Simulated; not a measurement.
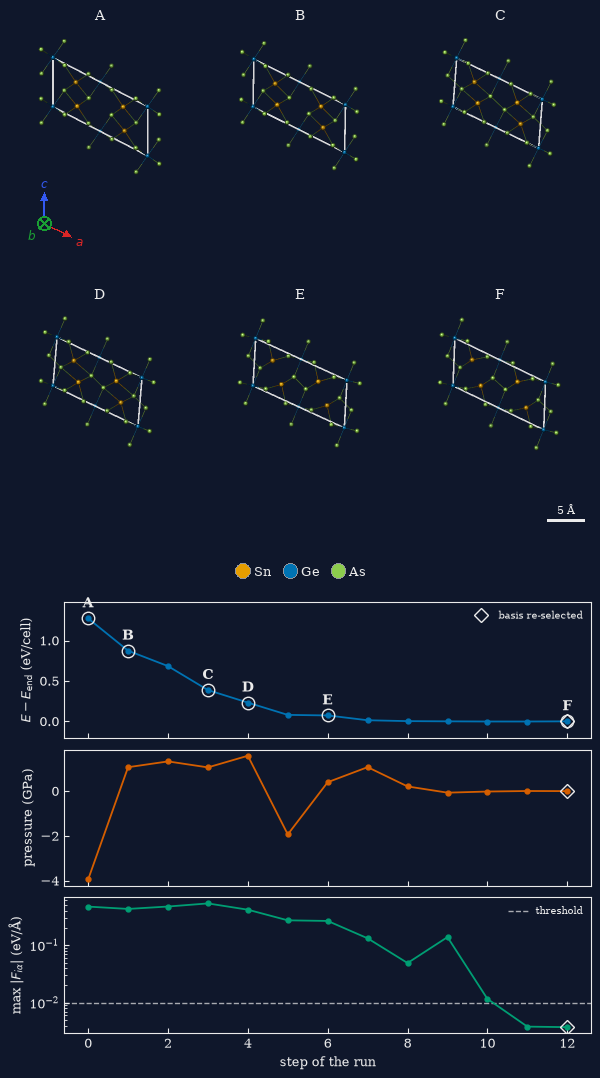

Frames of a relaxation of solid Sn2GeAs4 (built on the Ti2NiS4-12 type type), marked on the history of the run. The picture is a ball-and-stick view of the conventional cell (2 times the calculation's cell), seen along the b axis. Lengths and directions refer to the drawn axes.

Method: DFT, PBEsol, plane waves, PAW.

The input:
```yaml
crystal:
  lattice:
    - [7.38940573, -1.97632534, 0.0]
    - [7.38940573, 1.97632534, 0.0]
    - [-3.14963014, 0.0, 6.067168]
  atoms:
    - { symbol: Sn, position: [0.25703151, 0.25703151, 0.26365772] }
    - { symbol: Sn, position: [0.7429685, 0.7429685, 0.73634228] }
    - { symbol: Ge, position: [0.0, 0.0, 0.0] }
    - { symbol: As, position: [0.12006771, 0.12006771, 0.44770412] }
    - { symbol: As, position: [0.87993229, 0.87993229, 0.55229588] }
    - { symbol: As, position: [0.37589237, 0.37589237, 0.03813736] }
    - { symbol: As, position: [0.62410763, 0.62410763, 0.96186264] }
kpoints:
  mp_grid: { grid: [6, 6, 4] }
hamiltonian:
  xc: pbesol
scf:
  occupations: { method: fermi_dirac, width: 0.03 }
relax:
  f_tol: 0.01
  cell: {}
  max_steps: 120
```

Run as
```bash
dft run input.yaml --threads 4 --pin off --max-ram 4608MiB --backend cpu --events-out ev --progress --plain --runs-dir out
```

> What happens along the run?

Over 11 accepted moves (12 points after the start) the energy falls by 1.274 eV per cell of the calculation. Largest force component: 0.47 eV/Å at the start, 0.0038 eV/Å at the end. Pressure: −3.94 GPa at the start and 0.00 GPa at the end. The SCF was repeated once at an unchanged geometry on a basis and grid sized afresh for the cell, which shifted the energy by 2.2 meV per cell of the calculation at most. The largest moves relative to the cell, 0.68 Å, are those of As4 and As5. As4 goes along −a. Largest moves by element: As 0.68 Å, Sn 0.60 Å. Ge stays in place. The drawn cell changes as follows: a 14.779 → 13.972 Å (−5.5 %), b 3.953 → 3.861 Å (−2.3 %), c 6.836 → 6.618 Å (−3.2 %), β 117.4° → 113.7°; the volume changes by −7.7 %. Near-neighbour distances that change, for instance: As4–As5 3.930 → 2.372 Å, Sn1–As4 2.833 → 3.818 Å, Sn1–As6 2.821 → 2.678 Å, Ge3–As6 2.789 → 2.657 Å. New near contacts form, among them: As4–As5 (3.93 → 2.37 Å). Near contacts open, among them: Sn1–As4 (2.83 → 3.82 Å), Sn2–As5 (2.83 → 3.82 Å). Among the angles between lasting bonds that change: Sn1–As7–Ge3 132.9° → 161.5°, Sn2–As7–Ge3 130.8° → 108.6°, Sn1–As7–Ge3 73.0° → 88.6°. The space group stays C2/m (No. 12). Energy changes below include the shifts from bases selected anew. From step 0 to 1: Sn and As atoms move most (0.16 Å), volume −9.9 %, energy −0.400 eV per cell of the calculation. From step 1 to 3: As atoms move most (0.29 Å), volume −2.3 %, energy −0.488 eV per cell of the calculation. From step 3 to 4: As atoms move most (0.17 Å), volume +0.5 %, energy −0.155 eV per cell of the calculation. From step 4 to 6: Sn atoms move most (0.29 Å), volume +2.4 %, energy −0.159 eV per cell of the calculation. From step 6 to 12: Sn atoms move most (0.13 Å), volume +1.8 %, energy −73.1 meV per cell of the calculation.

Time and hardware: the PBEsol relaxation behind this (7 atoms in its input) took 1.9 min of wall time on 4 threads of Arm Neoverse V1, with a peak memory of 0.9 GiB. The host was shared, so the time is rough. The program was a development build.
